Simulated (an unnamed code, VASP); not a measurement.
## BiSb: VASP beside the unnamed code

Aim: how closely do two programs agree when they are given the same cell, functional and k mesh? The cell is generated by rule, not measured, and may not be a known phase. The cell is taken from a series of VASP runs on this material, whose earlier steps may have relaxed, scaled or displaced it; both programs get it as it stands. Valence electrons are named where the data sets of a main pair hold unlike numbers.

Main program and level: unnamed code; plane waves, with VASP 6.6.1 beside it; band structure at PBE, spin-orbit coupling.

The structure was built from a prototype and need not be the compound's stable phase.

### Step 1. The structure

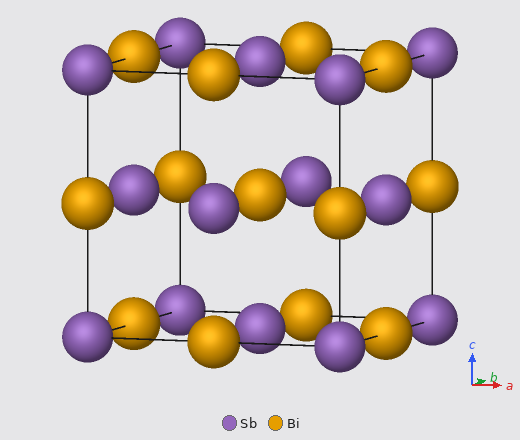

The cell as given, slightly off an axis (antimony purple, bismuth orange). This picture shows the conventional cell, with its axes. Some periodic images of atoms are drawn too.

Coordinates:

```xyz
2
Lattice="0.0000 3.1500 3.1500 3.1500 0.0000 3.1500 3.1500 3.1500 0.0000" Properties=species:S:1:pos:R:3 pbc="T T T"
Sb    0.0000    0.0000    0.0000
Bi    3.1500    3.1500    3.1500
```

### Step 2. VASP: band structure, PBE, spin-orbit coupling

A single point gives forces, pressure and levels at one fixed geometry, so differences don't come from the geometry; what else differs is listed under the comparison.

Lines of VASP's logs that name or quote its potential files are left out.

INCAR

```
SYSTEM = BiSb
PREC = Accurate
ENCUT = 400
EDIFF = 1E-06
NELM = 100
ISMEAR = 0
SIGMA = 0.02
LREAL = .FALSE.
ALGO = Normal
GGA = PE
LNONCOLLINEAR = .TRUE.
MAGMOM = 0 0 0 0 0 0
NBANDS = 32
GGA_COMPAT = .FALSE.
LASPH = .TRUE.
LSORBIT = .TRUE.
LORBIT = 11
LWAVE = .FALSE.
LCHARG = .FALSE.
KPAR = 4
ISIF = 2
```

POSCAR

```
BiSb
1.0
    0.0000000000      3.1500000000      3.1500000000
    3.1500000000      0.0000000000      3.1500000000
    3.1500000000      3.1500000000      0.0000000000
Sb Bi
1 1
Direct
    0.0000000000      0.0000000000      0.0000000000
    0.5000000000      0.5000000000      0.5000000000
```

KPOINTS

```
Automatic mesh
0
Gamma
8 8 8
0 0 0
```

KPOINTS_OPT

```
Line mode
16
Line-mode
Reciprocal
  0.00000000   0.00000000   0.00000000 GAMMA
  0.50000000   0.00000000   0.50000000 X

  0.50000000   0.00000000   0.50000000 X
  0.50000000   0.25000000   0.75000000 W

  0.50000000   0.25000000   0.75000000 W
  0.37500000   0.37500000   0.75000000 K

  0.37500000   0.37500000   0.75000000 K
  0.00000000   0.00000000   0.00000000 GAMMA

  0.00000000   0.00000000   0.00000000 GAMMA
  0.50000000   0.50000000   0.50000000 L

  0.50000000   0.50000000   0.50000000 L
  0.62500000   0.25000000   0.62500000 U

  0.62500000   0.25000000   0.62500000 U
  0.50000000   0.25000000   0.75000000 W

  0.50000000   0.25000000   0.75000000 W
  0.50000000   0.50000000   0.50000000 L

  0.50000000   0.50000000   0.50000000 L
  0.37500000   0.37500000   0.75000000 K

  0.62500000   0.25000000   0.62500000 U
  0.50000000   0.00000000   0.50000000 X
```

Potentials, in the order of the species: Sb and Bi_d (PBE family, release 64).

Launch:

```
$ mpirun -np 4 vasp_ncl
```

Numbers of over 12 decimals in the logs are rounded to 6 here.

Output:

```text
[banner, memory and clock lines left out]
running    4 mpi-ranks, on    1 nodes
 distrk:  each k-point on    1 cores,    4 groups
 distr:  one band on    1 cores,    1 groups

 POSCAR found type information on POSCAR SbBi
 POSCAR found :  2 types and       2 ions
 LDA part: xc-table for (Slater+PW92), standard interpolation
 POSCAR, INCAR and KPOINTS ok, starting setup
 FFT: planning ... GRIDC
 FFT: planning ... GRID_SOFT
 FFT: planning ... GRID
 WAVECAR not read
 entering main loop
       N       E                     dE             d eps       ncg     rms          rms(c)
DAV:   1     0.175511323276E+03    0.17551E+03   -0.80610E+03  1872   0.105E+03
DAV:   2     0.787913638945E+01   -0.16763E+03   -0.16295E+03  1984   0.328E+02
DAV:   3    -0.815220936295E+01   -0.16031E+02   -0.15803E+02  2352   0.117E+02
DAV:   4    -0.873743732380E+01   -0.58523E+00   -0.58386E+00  2224   0.250E+01
DAV:   5    -0.876001326742E+01   -0.22576E-01   -0.22574E-01  2664   0.450E+00    0.231E+00
DAV:   6    -0.875250057668E+01    0.75127E-02   -0.32469E-02  2536   0.134E+00    0.136E+00
DAV:   7    -0.875392009388E+01   -0.14195E-02   -0.74584E-03  2488   0.482E-01    0.888E-01
DAV:   8    -0.875466004748E+01   -0.73995E-03   -0.72098E-04  2584   0.192E-01    0.212E-01
DAV:   9    -0.875485964426E+01   -0.19960E-03   -0.28956E-04  2144   0.149E-01    0.329E-02
DAV:  10    -0.875486234469E+01   -0.27004E-05   -0.23677E-05  2184   0.416E-02    0.148E-02
DAV:  11    -0.875486456513E+01   -0.22204E-05   -0.83328E-06  1832   0.169E-02    0.791E-03
DAV:  12    -0.875486504164E+01   -0.47651E-06   -0.67154E-07  1584   0.927E-03
   1 F= -.87548650E+01 E0= -.87546871E+01  d E =-.355849E-03  mag=     0.0000    -0.0000    -0.0000
 Start KPOINTS_OPT (optional k-point list driver)
k-point batch [1-29\160]
       N       E                     dE             ncg
DAV:   1     0.133887411915E+04   -0.98858E+04     1856
DAV:   2    -0.361862941667E+04   -0.49575E+04     1960
DAV:   3    -0.408713788209E+04   -0.46851E+03     2456
DAV:   4    -0.410260127544E+04   -0.15463E+02     2264
DAV:   5    -0.410319124668E+04   -0.58997E+00     2640
DAV:   6    -0.410320821696E+04   -0.16970E-01     2552
DAV:   7    -0.410320854688E+04   -0.32992E-03     2648
DAV:   8    -0.410320855396E+04   -0.70826E-05     2400
DAV:   9    -0.410320855412E+04   -0.16243E-06     1440
[...]
k-point batch [146-160\160]
       N       E                     dE             ncg
DAV:   1     0.764375456436E+04   -0.77259E+04      960
DAV:   2     0.507882377400E+04   -0.25649E+04      960
DAV:   3     0.484741153738E+04   -0.23141E+03     1280
DAV:   4     0.483990683088E+04   -0.75047E+01     1232
DAV:   5     0.483967746429E+04   -0.22937E+00     1344
DAV:   6     0.483966915979E+04   -0.83045E-02     1360
DAV:   7     0.483966904454E+04   -0.11525E-03     1368
DAV:   8     0.483966904084E+04   -0.36978E-05     1240
DAV:   9     0.483966904076E+04   -0.78027E-07      824
```

Parts of OUTCAR (step 2):

```text
ion  position               nearest neighbor table
   1  0.000  0.000  0.000-   2 3.15   2 3.15   2 3.15   2 3.15   2 3.15   2 3.15
   2  0.500  0.500  0.500-   1 3.15   1 3.15   1 3.15   1 3.15   1 3.15   1 3.15

  LATTYP: Found a face centered cubic cell.
 ALAT       =     6.3000000000

 Subroutine GETGRP returns: Found 48 space group operations
 (whereof 48 operations were pure point group operations)

The static configuration has the point symmetry O_h .

 Found     29 irreducible k-points:

   k-points           NKPTS =     29   k-points in BZ     NKDIM =     29   number of bands    NBANDS=     32

   dimension x,y,z NGX =    30 NGY =   30 NGZ =   30
   dimension x,y,z NGXF=    60 NGYF=   60 NGZF=   60

   ENCUT  =  400.0 eV  29.40 Ry    5.42 a.u.   7.26  7.26  7.26*2*pi/ulx,y,z

   NELECT =      20.0000    total number of electrons

 k-points in reciprocal lattice and weights: Automatic mesh
   0.00000000  0.00000000  0.00000000       0.002
   0.12500000  0.00000000  0.00000000       0.016
   0.25000000  0.00000000  0.00000000       0.016
   0.37500000  0.00000000  0.00000000       0.016
   0.50000000  0.00000000  0.00000000       0.008
   0.12500000  0.12500000  0.00000000       0.012
   0.25000000  0.12500000  0.00000000       0.047
   0.37500000  0.12500000  0.00000000       0.047
   0.50000000  0.12500000  0.00000000       0.047
[...]
-0.37500000  0.50000000  0.12500000       0.023
  -0.25000000  0.50000000  0.25000000       0.012

 average (electrostatic) potential at core
       1 -85.5637       2-103.6930

 E-fermi :   6.9809

 k-point     1 :       0.0000    0.0000    0.0000
  band No.  band energies     occupation
    ...
     16       4.6091      1.00000
     17       6.0708      1.00000
     18       6.0708      1.00000
     19       6.0708      1.00000
     20       6.0708      1.00000
     21       9.2546      0.00000
     22       9.2546      0.00000
     23      11.0301      0.00000
     24      11.0301      0.00000
     25      11.0301      0.00000
    ...

 k-point     2 :       0.1250    0.0000    0.0000
  band No.  band energies     occupation
    ...
     16       4.7695      1.00000
     17       6.1079      1.00000
     18       6.1079      1.00000
     19       6.2322      1.00000
     20       6.2322      1.00000
     21       8.7817      0.00000
     22       8.7817      0.00000
     23      10.2886      0.00000
     24      10.2886      0.00000
     25      10.3266      0.00000
    ...

 k-point     3 :       0.2500    0.0000    0.0000
  band No.  band energies     occupation
    ...
     16       5.0632      1.00000
     17       6.2525      1.00000
     18       6.2525      1.00000
     19       6.5227      1.00000
     20       6.5227      1.00000
     21       7.8421      0.00000
     22       7.8421      0.00000
     23       9.1070      0.00000
     24       9.1070      0.00000
     25       9.1311      0.00000
    ...

  Total        1.1986166      1.1986166      1.1986166      0.0000000     -0.0000000      0.0000000
  in kB       30.7205665     30.7205665     30.7205665      0.0000000     -0.0000000      0.0000000
  external PRESSURE =      30.7205665 kB  Pullay stress =       0.0000000 kB

  energy-cutoff  :      400.00
  volume of cell :       62.51
      direct lattice vectors                 reciprocal lattice vectors
     0.000000000  3.150000000  3.150000000    -0.158730159  0.158730159  0.158730159
     3.150000000  0.000000000  3.150000000     0.158730159 -0.158730159  0.158730159
     3.150000000  3.150000000  0.000000000     0.158730159  0.158730159 -0.158730159

 POSITION                                       TOTAL-FORCE (eV/Angst)
 -----------------------------------------------------------------------------------
      0.00000      0.00000      0.00000        -0.000000     -0.000000     -0.000000
      3.15000      3.15000      3.15000         0.000000      0.000000      0.000000
 -----------------------------------------------------------------------------------
    total drift:                                0.000000      0.000000      0.000000

  FREE ENERGIE OF THE ION-ELECTRON SYSTEM (eV)
  ---------------------------------------------------
  free  energy   TOTEN  =        -8.7548650416 eV

  energy  without entropy=       -8.7545091922  energy(sigma->0) =       -8.75468712

 Spin-Orbit-Coupling matrix elements
 Ion:    1  E_soc:     -0.1553898
 Ion:    2  E_soc:     -1.5851736

 total charge
# of ion       s       p       d       tot
------------------------------------------
    1        1.205   1.177   0.027   2.409
    2        1.542   1.302   9.933  12.777
--------------------------------------------------
tot          2.747   2.478   9.960  15.185

 magnetization (x)
# of ion       s       p       d       tot
------------------------------------------
    1       -0.000  -0.000   0.000  -0.000
    2        0.000   0.000  -0.000   0.000
--------------------------------------------------
tot          0.000  -0.000  -0.000   0.000

 magnetization (y)
# of ion       s       p       d       tot
------------------------------------------
    1        0.000  -0.000   0.000   0.000
    2       -0.000   0.000  -0.000  -0.000
--------------------------------------------------
tot          0.000  -0.000  -0.000  -0.000

 magnetization (z)
# of ion       s       p       d       tot
------------------------------------------
    1       -0.000   0.000   0.000  -0.000
    2        0.000  -0.000   0.000   0.000
--------------------------------------------------
tot          0.000  -0.000   0.000   0.000

[... 3 further parts left out ...]
```

The k-mesh is coarse for a metal.

The run ends at a pressure of 3.07 GPa.

### Step 3. The unnamed code: band structure, PBE, spin-orbit coupling

The unnamed code runs on its fully relativistic PAW (standard-fr) files.

The same cell, functional, mesh and smearing now go to the unnamed code, which takes its cutoff from its data sets.

input.yaml

```yaml
crystal:
  lattice:
    - [0.0, 3.15, 3.15]
    - [3.15, 0.0, 3.15]
    - [3.15, 3.15, 0.0]
  atoms:
    - { symbol: Sb, position: [0.0, 0.0, 0.0] }
    - { symbol: Bi, position: [0.5, 0.5, 0.5] }
hamiltonian:
  xc: pbe
  pseudopotentials: { kind: paw_fr }
magnetization:
  noncollinear: true
  spin_orbit: true
kpoints:
  mp_grid: { grid: [8, 8, 8] }
  band_path:
    path:
      - [0.0, 0.0, 0.0]
      - [0.16667, 0.0, 0.16667]
      - [0.33333, 0.0, 0.33333]
      - [0.5, 0.0, 0.5]
      - [0.5, 0.08333, 0.58333]
      - [0.5, 0.18333, 0.68333]
      - [0.5, 0.25, 0.75]
      - [0.45, 0.3, 0.75]
      - [0.40833, 0.34167, 0.75]
      - [0.35, 0.35, 0.7]
      - [0.225, 0.225, 0.45]
      - [0.075, 0.075, 0.15]
      - [0.03333, 0.03333, 0.03333]
      - [0.23333, 0.23333, 0.23333]
      - [0.4, 0.4, 0.4]
      - [0.51667, 0.46667, 0.51667]
      - [0.55833, 0.38333, 0.55833]
      - [0.60833, 0.28333, 0.60833]
      - [0.60833, 0.25, 0.64167]
      - [0.55833, 0.25, 0.69167]
      - [0.51667, 0.25, 0.73333]
      - [0.5, 0.3, 0.7]
      - [0.5, 0.38333, 0.61667]
      - [0.5, 0.48333, 0.51667]
      - [0.475, 0.475, 0.55]
      - [0.425, 0.425, 0.65]
      - [0.38333, 0.38333, 0.73333]
      - [0.59167, 0.18333, 0.59167]
      - [0.55, 0.1, 0.55]
      - [0.5, 0.0, 0.5]
    npoints: 1
scf:
  occupations: { method: gaussian, width: 0.02 }
  n_extra_bands: 14
output:
  forces: true
  stress: true
  eigenvalues: true
  write_density: true
  write_potential: true
  elf: true
  volumetric_format: npy
```

Launch:

```
$ dft run input.yaml --threads 2 --pin off --max-ram 4608MiB --backend cpu --events-out ev --progress --plain --runs-dir out
```

Output:

```text
scf.n_extra_bands = 14 over 30 filled bands (N_el = 30.0): the run solves 44 bands
Engine: dft, aarch64-unknown-linux-gnu
Pseudopotentials: kind: paw_fr
Pseudopotential: Sb, paw_fr, valence charge 15, recommended cutoff 420 eV (normal), Sb.paw#standard-fr
Pseudopotential: Bi, paw_fr, valence charge 15, recommended cutoff 420 eV (normal), Bi.paw#standard-fr
Functional definition: PBE
  parameter kappa = 0.804
  parameter beta = 0.066725
  exchange = pbe_x(kappa = kappa, mu = beta*pi^2/3)
  correlation = pbe_c(beta = beta)
non-collinear run that drives no moment, with spin-orbit: no starting moment large enough to seed its density (crystal.atoms[].spin), no starting occupations that ask for one, no magnetisation constraint and no magnetic field, so the semilocal B_xc is pinned to zero
Crystal: 2 atoms, lattice volume = 62.512 Å³
Basis set: ecut = 420 eV, 1243 PW (Γ), exchange–correlation on 60×60×60 points (8 copies of the dense FFT grid, shifted against one another)
Bands: 44, of which v1, the nominal top of the filled ones, is band 30 counted from 1 (29 counted from 0)
Symmetry: 48 space group operations + 48 with time reversal
Magnetic group: BNS 225.117 (UNI 1619), of the structure as read, at distance tolerance 4.0e-5 Å
k-points: 29 of 512
Projection manifold: j_resolved (fully-relativistic pseudo-atomic orbitals)
Non-local potential: Sb, projectors of the file, l = 0: 2, l = 1: 4, l = 2: 4, l = 3: 4
Non-local potential: Bi, projectors of the file, l = 0: 2, l = 1: 4, l = 2: 4, l = 3: 4
PAW form: soft (Blöchl's): semilocal exchange-correlation on the pseudo side does not see the compensation charge
PAW one-centre angular grid: Sb, 590 points (default); XC on 96 Gauss nodes
PAW one-centre angular grid: Bi, 590 points (default); XC on 96 Gauss nodes
Initial density: superposition of atomic densities (chi_scale 0.1, normalization cell, long waves kept (reshape's long-wave potential 0.00 eV rms))
Initial wavefunctions: pseudopotential atomic-orbital guess
Functional: x = pbe(κ = 0.804, μ = 0.219515), c = pbe(β = 0.066725)
SCF iter   1: F=—  HF=-18925.154184 eV  |F-HF|=—  |Δ(HF+E_count)|=         —  Δρ=1.01e-2  dr2=6.32e-2  dr2_m=0.00e0 (ungated)  ethr=3.10e-3  |M|=0.00e0 ∫|m|=0.00e0 μB  |m|>n=0.0e0 m-floor=0.0e0 τ_xc=0.0e0  β_m=0.30  ⟨swp⟩=8.3  Hψ=3347  notcnv=0  defer=44
preconditioner: auto → none  [insulator: Δε(μ)=0.035 eV  Ē_g=11.138 eV  σ=0.020 eV  W_gap=0.71  n_scr=14 (ndim 8)  ℏωp=14.9 eV  f_vac=0.000  D(μ)=1.02/eV (n_scr^D=0)  ε∞_Penn≈2.8]
SCF iter   2: F=—  HF=-18925.154395 eV  |F-HF|=—  |Δ(HF+E_count)|=   2.12e-4  Δρ=6.77e-3  dr2=2.44e-2  dr2_m=0.00e0 (ungated)  ethr=2.11e-4  |M|=0.00e0 ∫|m|=0.00e0 μB  |m|>n=0.0e0 m-floor=0.0e0 τ_xc=0.0e0  β_m=0.52  ⟨swp⟩=2.0  Hψ=847  notcnv=0  defer=222
SCF iter   3: F=—  HF=-18925.159547 eV  |F-HF|=—  |Δ(HF+E_count)|=   5.15e-3  Δρ=2.33e-3  dr2=3.81e-3  dr2_m=0.00e0 (ungated)  ethr=8.12e-5  |M|=0.00e0 ∫|m|=0.00e0 μB  |m|>n=0.0e0 m-floor=0.0e0 τ_xc=0.0e0  β_m=0.49  ⟨swp⟩=2.0  Hψ=1035  notcnv=0  defer=222
SCF iter   4: F=—  HF=-18925.159350 eV  |F-HF|=—  |Δ(HF+E_count)|=   1.97e-4  Δρ=6.55e-4  dr2=1.68e-4  dr2_m=0.00e0 (ungated)  ethr=1.27e-5  |M|=0.00e0 ∫|m|=0.00e0 μB  |m|>n=0.0e0 m-floor=0.0e0 τ_xc=0.0e0  β_m=0.69  ⟨swp⟩=2.0  Hψ=731  notcnv=0  defer=222
SCF iter   5: F=—  HF=-18925.159341 eV  |F-HF|=—  |Δ(HF+E_count)|=   8.80e-6  Δρ=2.52e-4  dr2=3.88e-5  dr2_m=0.00e0 (ungated)  ethr=5.60e-7  |M|=0.00e0 ∫|m|=0.00e0 μB  |m|>n=0.0e0 m-floor=0.0e0 τ_xc=0.0e0  β_m=0.57  ⟨swp⟩=2.0  Hψ=962  notcnv=0  defer=222
SCF iter   6: F=—  HF=-18925.159319 eV  |F-HF|=—  |Δ(HF+E_count)|=   2.26e-5  Δρ=6.54e-5  dr2=2.58e-6  dr2_m=0.00e0 (ungated)  ethr=1.29e-7  |M|=0.00e0 ∫|m|=0.00e0 μB  |m|>n=0.0e0 m-floor=0.0e0 τ_xc=0.0e0  β_m=0.78  ⟨swp⟩=2.6  Hψ=1032  notcnv=0  defer=222
SCF iter   7: F=-18925.159317 eV  HF=-18925.159317 eV  |F-HF|=7.28e-9  |Δ(HF+E_count)|=   1.34e-6  Δρ=6.58e-6  dr2=2.32e-8  dr2_m=0.00e0 (ungated)  ethr=3.33e-10  |M|=0.00e0 ∫|m|=0.00e0 μB  |m|>n=0.0e0 m-floor=0.0e0 τ_xc=0.0e0  ⟨swp⟩=15.6  Hψ=5525  notcnv=0
SCF 1 converged in 7 iterations: F = -18925.159317 eV  dr2 = 2.32e-8
  greatest PAW one-centre occupation: 0.995 electrons in one spin orbital (limit 2), on the Sb atom at site 0 (counted from 0), in its partial waves of l = 2
NSCF: frozen V_eff on 30 k-points
SCF converged after 7 iterations
Magnetization: |M| = 0.0000 μB,  M = (+0.0000, +0.0000, +0.0000) μB
Absolute magnetization: 0.0000 μB (∫|m|)
  site 0: m = (+0.0000, +0.0000, +0.0000) μB, |m| = 0.0000 μB  (R = 1.30 Å)
  site 1: m = (+0.0000, +0.0000, +0.0000) μB, |m| = 0.0000 μB  (R = 1.30 Å)
Free energy (F): -18925.159317 eV
Harris-Foulkes:  -18925.159317 eV  (|F-HF|=7.28e-9)
Internal energy: -18925.159082 eV  (E = F + TS)
E sigma→0 (E₀):  -18925.159200 eV
Entropy (-TS):   -0.000235 eV (-0.118 meV/atom)
Fermi energy:    10.231865 eV
--- Per-component energies (eV) ---
  E_band       = -257.403314
  E_kinetic    = 511.415227
  E_local      = -3065.563092  (includes V_loc(G=0)·N_el)
  E_nonlocal   = 923.642644
  E_hartree    = 1198.224945
  E_xc         = -290.701036
  E_vxc        = -241.436215  (∫ρ·V_xc dr)
  E_paw        = -15283.886122  (= ΣΔE_a)
  E_vpaw       = -781.902859  (= ΣTr[D̂ρ^β])
  E_aug_tail   = -0.000375  (compensation charges beyond the density's cutoff)
  E_ewald      = -2918.291273
  E_smearing   = -0.000235  (= −TS)
  E_closure    = 0.000000  (closes the sum)
  Σ components = -18925.159317   (vs F -18925.159317, Δ=0.00e0)
--- Forces (eV/Å), atoms counted from 1 ---
  atom   1  Sb    -0.00000000    -0.00000000    -0.00000000
  atom   2  Bi     0.00000000    -0.00000000     0.00000000
  max |Σ_I F_I| component: 1.02e-28 eV/Å
--- Stress (GPa, compression-positive) ---
        3.153835       0.000000       0.000000
        0.000000       3.153835      -0.000000
       -0.000000       0.000000       3.153835
  P = ⅓ Tr σ = 3.1538 GPa (31.538 kbar)
--- Band table (eV; the first three rows and the last of 29) ---
  k-point 0: bands = [... 26 lower, 9.3345, 9.3345, 9.3345, 9.3345, 12.3872, 12.3872, 14.2983, 14.2983, ... 10 higher]
  k-point 1: bands = [... 26 lower, 9.3713, 9.3713, 9.4973, 9.4973, 11.9304, 11.9304, 13.5581, 13.5581, ... 10 higher]
  k-point 2: bands = [... 26 lower, 9.5151, 9.5151, 9.7897, 9.7897, 11.0136, 11.0136, 12.3766, 12.3766, ... 10 higher]
  k-point 28: bands = [... 26 lower, 5.9360, 5.9360, 10.4205, 10.4205, 10.6569, 10.6569, 15.6106, 15.6106, ... 10 higher]
```

The job ended after 56 s (2 threads of Arm Neoverse N1, shared host; peak memory 0.55 GiB; 53 s of CPU time).

### Step 4. Differences

Known differences besides the potentials themselves: spin-orbit coupling enters by fully relativistic files in the unnamed code and inside the spheres in VASP; the data sets hold 30 valence electrons in the unnamed code (on its fully relativistic PAW (standard-fr) files) and 20 in VASP; the cutoff is 420 eV in the unnamed code and 400 eV in VASP. Total energies have different zeros and are not compared.

Both answers:

```tsv
quantity	unnamed code	VASP	difference
pressure (GPa)	3.15	3.07	+0.08
```

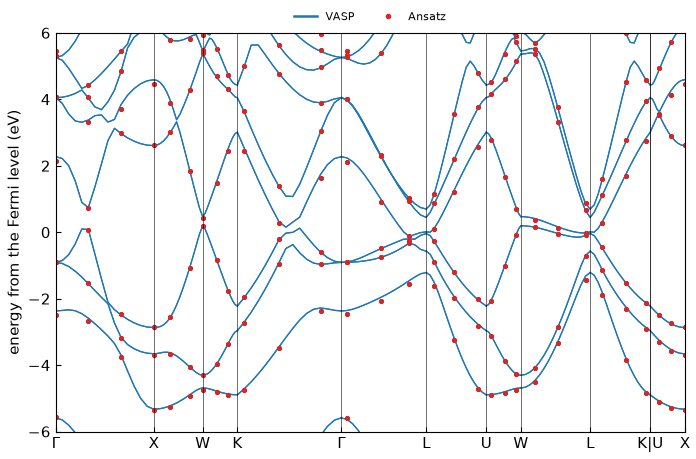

Bands from VASP (lines) and levels from the unnamed code (dots). Dots without a line are higher empty bands that the VASP plot leaves out.

Levels from 3 eV below to 2 eV above the Fermi level differ by 44 meV r.m.s. and 125 meV at most; each VASP level is matched to the nearest of the unnamed code, which flatters the figure a little. The unnamed code's pressure holds a Pulay correction of 0.03 GPa; VASP's holds none.

### Step 5. What came out

| Property | Result |
| --- | --- |
| r.m.s. difference of levels near the Fermi level (band structure, PBE, spin-orbit coupling) | 44 meV |

The r.m.s. difference of levels near the Fermi level is 44 meV (band structure, PBE, spin-orbit coupling), within the 80 meV picked in this series as the mark of a large difference. The data sets hold unlike numbers of valence electrons (30 in the unnamed code and 20 in VASP), so part of the differences comes from the potentials. 1 further run of this series is not shown here. Such differences can come from data sets, numerical settings and the points named under the comparisons, not from the functional's error against experiment.

[Lines on the potential files, build, host, timing and source positions are cut from VASP's logs without a mark.]

[Logs are printed without paths, hosts, clocks, repeated set-up lines and the standing remarks that a program may print on its own settings, such as how far it seeks lower states.]

[Hosts, paths, dates, database ids (printed as entryN), source tags and the programs' standing remarks are cut or masked in the printed files.]
